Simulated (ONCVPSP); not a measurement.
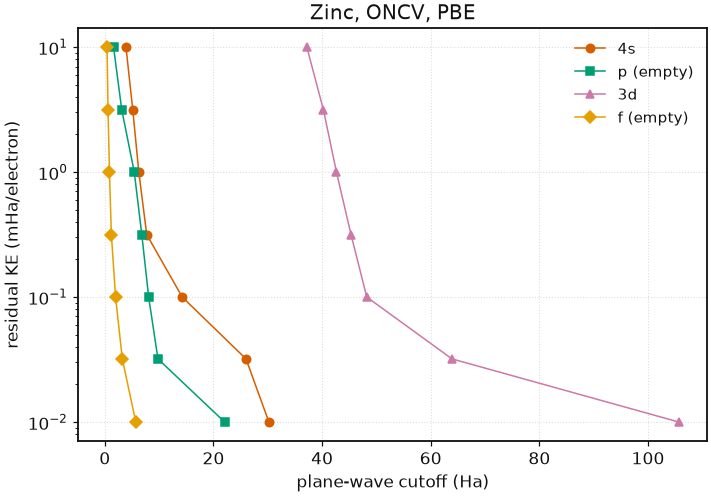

Residual kinetic energy of the pseudo-waves (the first of each channel, and further valence shells) beyond the plane-wave cutoff, as the generator prints it.

| Property | Result |
| --- | --- |
| Element | zinc (Zn) |
| Generator | ONCVPSP 4.0.1 |
| Type | optimised norm-conserving Vanderbilt (ONCV) |
| Functional | PBE |
| Relativity | scalar-relativistic |
| Frozen core | [Ar] |
| Valence charge | 12 |
| Reference configuration | 3d10 4s2 |
| Partial waves | 4s: rc 1.84 bohr, ncon 4, nbas 7, qcut 3.7 1/bohr, 1 projector; p scattering state at 0.43 Ha: rc 1.92 bohr, ncon 3, nbas 8, qcut 4.2 1/bohr, 2 projectors, debl 2.4 Ha; 3d: rc 1.48 bohr, ncon 4, nbas 8, qcut 9.9 1/bohr, 2 projectors, debl 1.2 Ha; f scattering state at 0.21 Ha: rc 1.84 bohr, ncon 5, nbas 8, qcut 5.7 1/bohr, 3 projectors, debl 1.3 Ha |
| Local potential | polynomial inside 1.44 bohr (lpopt 5, dvloc0 4 Ha) |
| Core correction | Teter function, fcfact 5.5, rcfact 1.5 |

**At which cutoff does each wave reach 1 mHa per electron?**

3d: 43 Ha; 4s: 6.3 Ha; p (empty): 5.4 Ha; f (empty): 0.9 Ha.

**Which wave is the hardest at 1 mHa per electron, and which settings govern it?**

3d, with rc = 1.48 bohr and qcut = 9.9 1/bohr. The optimisation minimises, but can't always remove, the kinetic energy above qcut²/2 = 49.0 Ha, and a larger rc would as a rule soften the wave at some cost in transferability.

**Which cutoffs does the potential need for its occupied states?**

43 Ha for 1 mHa and 48 Ha for 0.1 mHa per electron. The first is set by 3d.

Time and hardware: the ONCVPSP run behind this took 6.5 s of wall time on one thread (processor not recorded).
